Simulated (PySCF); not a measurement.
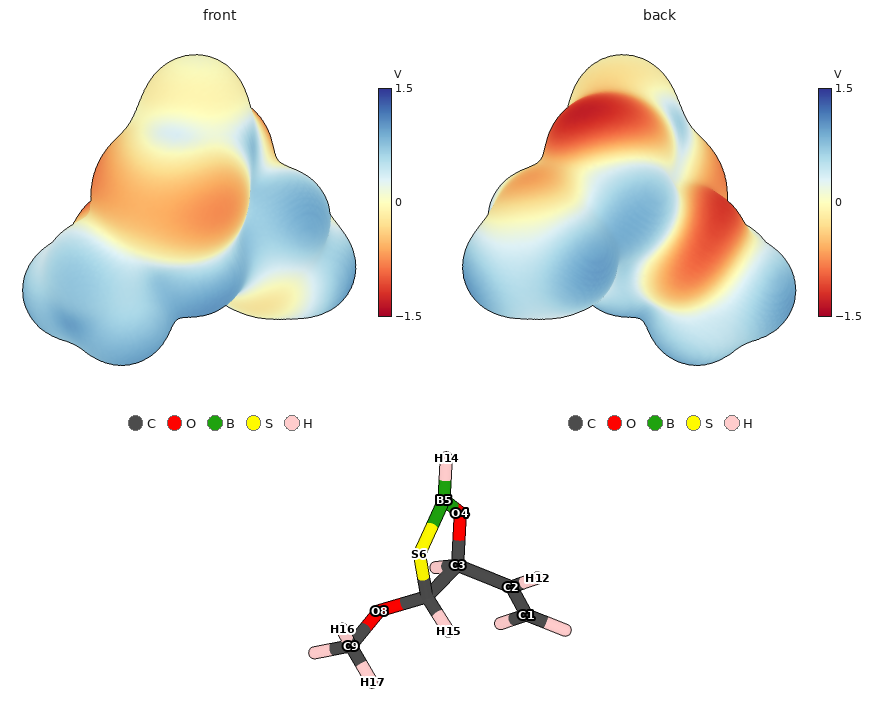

Figure 1: C₅H₉BO₂S. The molecular electrostatic potential painted on the density surface at 0.002 e/bohr³, seen from the front and from behind; the colour scale runs from red (negative) to blue (positive). The bare structure is drawn below in the same view.

Geometry: GFN2-xTB.

Method: PySCF, PBE0/pcSseg-1, SCF density, gas phase, non-relativistic.

```xyz
18

C     2.0058   -2.0764    0.0270
C     1.7311   -0.8322    0.3669
C     0.8630    0.0867   -0.4430
O     1.4958    1.3404   -0.5855
B     0.9370    2.3842    0.0161
S    -0.5837    1.9897    0.8860
C    -0.5228    0.2555    0.2262
O    -1.5017    0.0200   -0.7226
C    -2.8111   -0.0492   -0.2019
H     1.6223   -2.5127   -0.8805
H     2.6184   -2.7096    0.6450
H     2.1205   -0.3925    1.2757
H     0.6923   -0.3200   -1.4475
H     1.4154    3.4416   -0.0244
H    -0.6439   -0.4114    1.0925
H    -3.0802    0.8890    0.2925
H    -2.8994   -0.8718    0.5163
H    -3.4674   -0.2252   -1.0506
```

Question: Where is the surface potential most negative and most positive?

Answer: The most negative region (about −1.3 V) lies over O4, the most positive (about +1.0 V) over the C and H atoms. O4 is a likely acceptor of a hydrogen bond.

Run time: the PBE0/pcSseg-1 NMR shielding run behind this (18 atoms in its input) took 87 s of wall time on one thread of Arm Neoverse N1, with a peak memory of 0.92 GiB. The host was shared with other jobs.
